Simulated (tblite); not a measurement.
**C7H13NSi: geometry relaxation (part 1 of 4)**

C7H13NSi, computed with GFN2-xTB geometry optimisation, gas phase (tblite 0.8.0).

It belongs to a series of runs on one base structure; here: H on Si replaced by nPr.

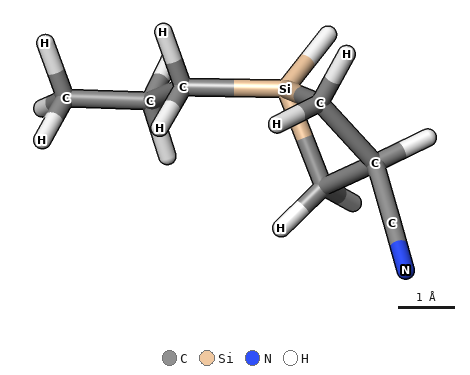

The input geometry (stick view, seen at a tilt).

Key numbers

| quantity | value |
| --- | --- |
| outcome | converged |
| total energy | −712.9682 eV |
| hardware | 1 CPU thread, shared host |
| wall time | 1.6 s |
| peak memory | 0.18 GiB |

The input
```
{"job": {"kind": "relax", "xc": "GFN2-xTB", "basis": "xTB"}, "charge": 0, "multiplicity": 1}
C     -3.508600    -0.323100     0.451500
C     -2.272900    -0.014800    -0.372300
C     -1.049900     0.243700     0.544100
Si     0.518800     0.635600    -0.331700
C      2.032900     0.382100     0.779200
C      2.706600    -0.386000    -0.428200
C      3.629900    -1.435100    -0.021100
N      4.365300    -2.274000     0.313700
C      1.358200    -0.911300    -1.028700
H     -3.777900     0.520800     1.107400
H     -3.376500    -1.209000     1.076000
H     -4.370500    -0.510300    -0.210200
H     -2.467700     0.851000    -0.993500
H     -2.061100    -0.868400    -1.030800
H     -1.303200     1.090400     1.212800
H     -0.911100    -0.623900     1.200800
H      0.572000     1.825500    -1.198500
H      1.824200    -0.231300     1.657300
H      2.545000     1.302800     1.084600
H      3.228700     0.308400    -1.109200
H      0.972100    -1.830700    -0.586000
H      1.335100    -0.990400    -2.118100
```

The first line tells a small driver script what to run in tblite; the rest is the geometry in Å.

Launch command:
```bash
OMP_NUM_THREADS=1 python <driver script> task.json out
```

The program's output
```
step      E/eV     max force
  0    -712.59360    2.469
  1    -712.60361    6.542
  2    -712.73583    1.029
  3    -712.78044    0.637
  4    -712.81706    0.379
  5    -712.84535    0.413
  6    -712.85997    0.422
  7    -712.87491    0.313
  8    -712.88407    0.234
  9    -712.89136    0.233
 10    -712.89678    0.175
 11    -712.90120    0.178
 12    -712.90483    0.187
 13    -712.90858    0.191
 14    -712.91291    0.171
 15    -712.91750    0.264
 16    -712.92189    0.284
 17    -712.92632    0.270
 18    -712.93100    0.269
 19    -712.93550    0.251
 20    -712.93920    0.184
 21    -712.94202    0.122
 22    -712.94437    0.131
 23    -712.94652    0.122
 24    -712.94801    0.073
 25    -712.94876    0.053
 26    -712.94931    0.050
 27    -712.94998    0.065
 28    -712.95083    0.074
 29    -712.95189    0.089
 30    -712.95308    0.096
 31    -712.95419    0.094
 32    -712.95491    0.053
 33    -712.95525    0.032
 34    -712.95545    0.036
 35    -712.95568    0.045
 36    -712.95599    0.051
 37    -712.95640    0.058
 38    -712.95688    0.057
 39    -712.95743    0.060
 40    -712.95806    0.069
 41    -712.95875    0.058
 42    -712.95942    0.058
 43    -712.96003    0.064
 44    -712.96060    0.057
 45    -712.96117    0.051
 46    -712.96172    0.052
 47    -712.96221    0.052
 48    -712.96260    0.051
 49    -712.96290    0.039
 50    -712.96317    0.034
 51    -712.96344    0.033
 52    -712.96372    0.032
 53    -712.96397    0.033
 54    -712.96415    0.024
 55    -712.96429    0.030
 56    -712.96444    0.036
 57    -712.96462    0.039
 58    -712.96482    0.034
 59    -712.96498    0.024
 60    -712.96509    0.026
 61    -712.96518    0.024
 62    -712.96527    0.034
 63    -712.96535    0.016
 64    -712.96541    0.023
 65    -712.96546    0.026
 66    -712.96551    0.036
 67    -712.96557    0.033
 68    -712.96562    0.018
 69    -712.96566    0.015
 70    -712.96571    0.028
 71    -712.96577    0.039
 72    -712.96583    0.036
 73    -712.96590    0.026
 74    -712.96596    0.027
 75    -712.96604    0.040
 76    -712.96614    0.048
 77    -712.96623    0.037
 78    -712.96631    0.020
 79    -712.96638    0.024
 80    -712.96646    0.037
 81    -712.96654    0.039
 82    -712.96662    0.023
 83    -712.96669    0.018
 84    -712.96677    0.025
 85    -712.96686    0.040
 86    -712.96697    0.041
 87    -712.96709    0.025
 88    -712.96721    0.026
 89    -712.96734    0.031
 90    -712.96748    0.041
 91    -712.96759    0.032
 92    -712.96767    0.019
 93    -712.96772    0.021
 94    -712.96778    0.040
 95    -712.96784    0.027
 96    -712.96790    0.029
 97    -712.96794    0.013
 98    -712.96797    0.015
 99    -712.96800    0.026
100    -712.96805    0.025
101    -712.96810    0.013
102    -712.96813    0.016
103    -712.96816    0.016
104    -712.96818    0.033
105    -712.96820    0.007
```

Trajectory as extended XYZ (Å, eV, eV/Å), 37 of the 106 frames kept, from step=0 to step=105
```
22
Properties=species:S:1:pos:R:3:forces:R:3 step=0 energy=-712.59360
C    -3.5086   -0.3231    0.4515   -0.7530   0.0860   0.0700
C    -2.2729   -0.0148   -0.3723    0.5210  -0.3450   0.4570
C    -1.0499    0.2437    0.5441   -1.7060   0.2640   0.5790
Si    0.5188    0.6356   -0.3317    0.2470   0.1730  -0.2810
C     2.0329    0.3821    0.7792    0.6740   0.7470  -0.5650
C     2.7066   -0.3860   -0.4282   -0.3090  -0.8870   1.0570
C     3.6299   -1.4351   -0.0211    1.0750  -1.1030   0.4350
N     4.3653   -2.2740    0.3137   -1.6050   1.7480  -0.6830
C     1.3582   -0.9113   -1.0287    0.3110   0.5280  -0.8870
H    -3.7779    0.5208    1.1074    0.1880  -0.3050  -0.2500
H    -3.3765   -1.2090    1.0760    0.0870   0.1340  -0.0930
H    -4.3705   -0.5103   -0.2102    0.3110   0.0640   0.2420
H    -2.4677    0.8510   -0.9935    0.0810   0.1860  -0.1140
H    -2.0611   -0.8684   -1.0308    0.0210   0.2140   0.1150
H    -1.3032    1.0904    1.2128    0.0000  -0.3850  -0.2370
H    -0.9111   -0.6239    1.2008   -0.0680   0.1080  -0.1360
H     0.5720    1.8255   -1.1985   -0.0460  -0.1250   0.1000
H     1.8242   -0.2313    1.6573    0.3430  -0.0290  -0.2720
H     2.5450    1.3028    1.0846    0.1940  -0.4880   0.0700
H     3.2287    0.3084   -1.1092   -0.3290  -0.2950   0.2960
H     0.9721   -1.8307   -0.5860    0.4500   0.0700  -0.0520
H     1.3351   -0.9904   -2.1181    0.3140  -0.3590   0.1490
22
Properties=species:S:1:pos:R:3:forces:R:3 step=3 energy=-712.78044
C    -3.5233   -0.3237    0.4527   -0.0610  -0.0110  -0.0350
C    -2.2714   -0.0192   -0.3612   -0.1660  -0.0100   0.0160
C    -1.0871    0.2478    0.5561   -0.0760   0.0820   0.0180
Si    0.5159    0.6383   -0.3344   -0.2200  -0.0440   0.0970
C     2.0486    0.3950    0.7642    0.0370   0.1670  -0.0980
C     2.6977   -0.4048   -0.4034   -0.1850   0.0200   0.0430
C     3.6258   -1.4297   -0.0217    0.2410  -0.4040   0.2440
N     4.3504   -2.2595    0.3080   -0.4100   0.4490  -0.1890
C     1.3675   -0.8989   -1.0459    0.0480   0.1200  -0.1800
H    -3.7728    0.5139    1.1013    0.0210  -0.0090  -0.0130
H    -3.3745   -1.2043    1.0730    0.0200  -0.0080   0.0090
H    -4.3659   -0.5092   -0.2060   -0.0910  -0.0190  -0.0270
H    -2.4626    0.8522   -0.9935    0.0790  -0.0180   0.0490
H    -2.0586   -0.8625   -1.0264    0.0510   0.0810   0.1040
H    -1.3091    1.0850    1.2119   -0.2320   0.0460   0.1290
H    -0.9153   -0.6200    1.1970   -0.1280   0.0000   0.0160
H     0.5700    1.8229   -1.1962   -0.0550  -0.0140   0.0230
H     1.8388   -0.2274    1.6412    0.2490   0.0640  -0.2590
H     2.5603    1.2923    1.0891    0.3980  -0.1140   0.0450
H     3.2137    0.2909   -1.0923   -0.2050  -0.2670   0.2570
H     0.9913   -1.8222   -0.5917    0.3210   0.1380  -0.1140
H     1.3502   -1.0053   -2.1226    0.3640  -0.2500  -0.1330
22
Properties=species:S:1:pos:R:3:forces:R:3 step=6 energy=-712.85997
C    -3.5345   -0.3273    0.4503   -0.0790   0.0190  -0.0060
C    -2.2872   -0.0178   -0.3559    0.1420   0.0200  -0.0010
C    -1.1077    0.2553    0.5658   -0.0370   0.0660   0.1170
Si    0.4951    0.6359   -0.3274    0.0930   0.0360  -0.0540
C     2.0537    0.4149    0.7497   -0.0330   0.1010   0.0590
C     2.6771   -0.4101   -0.3918    0.0680   0.0330  -0.0850
C     3.6082   -1.4289   -0.0106   -0.2620   0.0680   0.0380
N     4.3393   -2.2497    0.3028    0.1570  -0.1980   0.0860
C     1.3734   -0.8836   -1.0669   -0.0690  -0.0280  -0.0930
H    -3.7707    0.5122    1.0992   -0.0770   0.0130   0.0220
H    -3.3727   -1.2036    1.0725   -0.0390  -0.0420   0.0010
H    -4.3775   -0.5117   -0.2082   -0.0880  -0.0290   0.0180
H    -2.4537    0.8519   -0.9889   -0.0750   0.0930  -0.0430
H    -2.0516   -0.8546   -1.0147    0.0080  -0.0500   0.0040
H    -1.3399    1.0893    1.2277   -0.1490  -0.0330   0.0480
H    -0.9334   -0.6174    1.1981   -0.1260  -0.0080   0.0830
H     0.5615    1.8199   -1.1921   -0.0870  -0.0160   0.0300
H     1.8708   -0.2201    1.6103    0.0020  -0.0670   0.1420
H     2.6143    1.2786    1.0938    0.1800  -0.0620  -0.1260
H     3.1930    0.2623   -1.0656    0.2390   0.2350  -0.2570
H     1.0323   -1.8064   -0.6067   -0.0180  -0.1470  -0.0030
H     1.3999   -1.0376   -2.1422    0.2470  -0.0040   0.0200
22
Properties=species:S:1:pos:R:3:forces:R:3 step=9 energy=-712.89136
C    -3.5445   -0.3273    0.4478    0.0380   0.0040  -0.0100
C    -2.2864   -0.0130   -0.3545   -0.1060   0.0190   0.0060
C    -1.1170    0.2639    0.5809   -0.0050  -0.0350  -0.0230
Si    0.4918    0.6366   -0.3259   -0.0090  -0.0480   0.0790
C     2.0564    0.4271    0.7487    0.1500  -0.1720  -0.0480
C     2.6770   -0.4022   -0.4000    0.1140   0.0500  -0.0440
C     3.5860   -1.4368    0.0038    0.1250  -0.0210  -0.0600
N     4.3343   -2.2512    0.3052   -0.1930   0.0750   0.0280
C     1.3734   -0.8818   -1.0812    0.1600  -0.0440   0.1070
H    -3.7805    0.5120    1.1002   -0.0720  -0.0400  -0.0230
H    -3.3783   -1.2063    1.0705   -0.0590   0.0400  -0.0510
H    -4.3932   -0.5161   -0.2067    0.0270   0.0080   0.0360
H    -2.4579    0.8597   -0.9898   -0.0260  -0.0420   0.0250
H    -2.0469   -0.8554   -1.0076    0.0000   0.0350   0.0190
H    -1.3739    1.0897    1.2433   -0.0310   0.0000   0.0210
H    -0.9583   -0.6157    1.2100   -0.0620   0.0440   0.0640
H     0.5456    1.8186   -1.1879   -0.0790   0.0330  -0.0130
H     1.8866   -0.2205    1.6100   -0.0040   0.0810   0.0100
H     2.6620    1.2661    1.0800   -0.0180   0.0050  -0.0840
H     3.2101    0.2713   -1.0793    0.0570  -0.0550   0.0150
H     1.0496   -1.8143   -0.6171   -0.0370  -0.0070  -0.0700
H     1.4537   -1.0526   -2.1513    0.0300   0.0710   0.0160
22
Properties=species:S:1:pos:R:3:forces:R:3 step=12 energy=-712.90483
C    -3.5480   -0.3260    0.4460   -0.0680  -0.0030   0.0120
C    -2.2925   -0.0098   -0.3529    0.0230  -0.0180   0.0190
C    -1.1234    0.2653    0.5866   -0.0280   0.0130   0.0090
Si    0.4939    0.6314   -0.3176    0.0240  -0.0340   0.0150
C     2.0736    0.4180    0.7435   -0.0170   0.1070  -0.0250
C     2.6919   -0.3965   -0.4088   -0.0060  -0.0800   0.0260
C     3.5862   -1.4347   -0.0010    0.1050   0.0450  -0.0640
N     4.3177   -2.2554    0.3153    0.0200  -0.1570   0.1000
C     1.3900   -0.8851   -1.0788   -0.0140   0.0580  -0.0660
H    -3.7949    0.5080    1.0987   -0.0340   0.0180   0.0120
H    -3.3879   -1.2050    1.0648   -0.0040  -0.0380   0.0250
H    -4.3977   -0.5173   -0.2028   -0.0190   0.0040  -0.0630
H    -2.4648    0.8602   -0.9887   -0.0130   0.0030   0.0010
H    -2.0459   -0.8521   -1.0030   -0.0240   0.0230  -0.0030
H    -1.3912    1.0886    1.2507    0.0380   0.0130  -0.0380
H    -0.9775   -0.6101    1.2242   -0.0260   0.0100   0.0260
H     0.5274    1.8195   -1.1854   -0.0620  -0.0770   0.0680
H     1.8931   -0.2132    1.6146    0.0890   0.0130  -0.0410
H     2.6787    1.2611    1.0617   -0.0210   0.0430  -0.0140
H     3.2289    0.2735   -1.0884   -0.0010  -0.0440   0.0290
H     1.0519   -1.8211   -0.6292    0.0800   0.0350  -0.0360
H     1.4798   -1.0473   -2.1502   -0.0420   0.0660   0.0080
22
Properties=species:S:1:pos:R:3:forces:R:3 step=15 energy=-712.91750
C    -3.5614   -0.3265    0.4459   -0.0100  -0.0200  -0.0040
C    -2.3010   -0.0077   -0.3472    0.0020   0.0160   0.0060
C    -1.1338    0.2667    0.5940    0.0400  -0.0200   0.0370
Si    0.4955    0.6190   -0.3045   -0.0470  -0.0130  -0.0180
C     2.0913    0.4220    0.7327   -0.0230   0.0310   0.0420
C     2.7082   -0.4008   -0.4137    0.0470   0.0500  -0.0110
C     3.6098   -1.4340   -0.0124   -0.0330  -0.1980   0.1720
N     4.2964   -2.2796    0.3405    0.0310  -0.0120  -0.0130
C     1.4069   -0.8794   -1.0843   -0.0640  -0.0100  -0.0180
H    -3.8163    0.5059    1.0984   -0.0110  -0.0020   0.0040
H    -3.3998   -1.2084    1.0621   -0.0290  -0.0040   0.0170
H    -4.4055   -0.5177   -0.2103   -0.0180  -0.0040  -0.0540
H    -2.4734    0.8599   -0.9857   -0.0070   0.0350   0.0140
H    -2.0490   -0.8450   -0.9985   -0.0340  -0.0510  -0.0230
H    -1.4030    1.0924    1.2527    0.0570   0.0780  -0.0340
H    -1.0029   -0.6018    1.2437    0.0050  -0.0260   0.0040
H     0.4962    1.8071   -1.1708   -0.0340  -0.0450   0.0440
H     1.9187   -0.2010    1.6093    0.0910  -0.0310   0.0200
H     2.6950    1.2667    1.0407    0.0090   0.1220   0.0070
H     3.2464    0.2649   -1.0903    0.0350   0.0800  -0.0800
H     1.0710   -1.8206   -0.6499    0.0590  -0.0440   0.0120
H     1.5001   -1.0305   -2.1533   -0.0660   0.0670  -0.1240
22
Properties=species:S:1:pos:R:3:forces:R:3 step=18 energy=-712.93100
C    -3.5772   -0.3289    0.4444    0.0310   0.0090  -0.0330
C    -2.3084   -0.0055   -0.3408   -0.0380  -0.0200   0.0010
C    -1.1403    0.2654    0.6054   -0.0400  -0.0230  -0.0180
Si    0.4938    0.6014   -0.2918    0.0290  -0.0580   0.0450
C     2.1088    0.4314    0.7264    0.0970  -0.0660  -0.0260
C     2.7321   -0.4013   -0.4201   -0.0120   0.0100  -0.0040
C     3.6228   -1.4529   -0.0029   -0.2530   0.0640   0.0650
N     4.2830   -2.3126    0.3675   -0.0250   0.0860  -0.0590
C     1.4196   -0.8747   -1.0938    0.1280  -0.0390   0.0140
H    -3.8404    0.5026    1.0980    0.0080  -0.0490  -0.0420
H    -3.4175   -1.2125    1.0617   -0.0520   0.0410  -0.0330
H    -4.4141   -0.5184   -0.2259    0.0490  -0.0010   0.0310
H    -2.4833    0.8642   -0.9792    0.0300  -0.0100   0.0600
H    -2.0589   -0.8435   -0.9966   -0.0290   0.0130   0.0340
H    -1.4023    1.1078    1.2472    0.0560   0.0220  -0.0220
H    -1.0269   -0.5974    1.2652    0.0150  -0.0070   0.0110
H     0.4582    1.7882   -1.1492   -0.0070   0.0520  -0.0330
H     1.9596   -0.1924    1.6079    0.0810   0.0320   0.0160
H     2.7064    1.2909    1.0191   -0.0670   0.0050  -0.0180
H     3.2702    0.2658   -1.1025    0.0170  -0.0700   0.0450
H     1.0992   -1.8271   -0.6704    0.0460  -0.0300  -0.0480
H     1.5051   -0.9988   -2.1706   -0.0670   0.0390   0.0170
22
Properties=species:S:1:pos:R:3:forces:R:3 step=20 energy=-712.93920
C    -3.5847   -0.3301    0.4412   -0.0080   0.0130  -0.0040
C    -2.3147   -0.0054   -0.3365    0.0350  -0.0200   0.0130
C    -1.1462    0.2625    0.6117    0.0100  -0.0010  -0.0260
Si    0.4945    0.5868   -0.2818    0.0600  -0.0120   0.0080
C     2.1251    0.4335    0.7218   -0.0190   0.0140  -0.0160
C     2.7456   -0.4001   -0.4240   -0.0850  -0.0300   0.0090
C     3.6120   -1.4642    0.0114   -0.1040   0.1390  -0.0600
N     4.2730   -2.3248    0.3782   -0.0670   0.0650  -0.0210
C     1.4341   -0.8747   -1.0991    0.0030   0.0140  -0.0070
H    -3.8541    0.4973    1.0948    0.0000   0.0110  -0.0170
H    -3.4323   -1.2123    1.0595   -0.0230  -0.0150  -0.0160
H    -4.4160   -0.5191   -0.2343    0.0100  -0.0080   0.0040
H    -2.4869    0.8669   -0.9707    0.0310   0.0000   0.0340
H    -2.0677   -0.8428   -0.9936   -0.0060   0.0180   0.0230
H    -1.3959    1.1197    1.2412    0.0310  -0.0520  -0.0210
H    -1.0397   -0.5958    1.2786   -0.0040   0.0190   0.0180
H     0.4349    1.7794   -1.1377    0.0200  -0.0050   0.0040
H     1.9922   -0.1856    1.6089    0.0720   0.0370   0.0250
H     2.7078    1.3080    1.0052   -0.0600  -0.0540  -0.0420
H     3.2865    0.2625   -1.1079    0.0610  -0.1140   0.0690
H     1.1210   -1.8341   -0.6860    0.0530  -0.0270  -0.0770
H     1.5012   -0.9759   -2.1817   -0.0120   0.0090   0.1000
```

Hardware: one thread of Arm Neoverse N1. The machine was shared with other jobs.
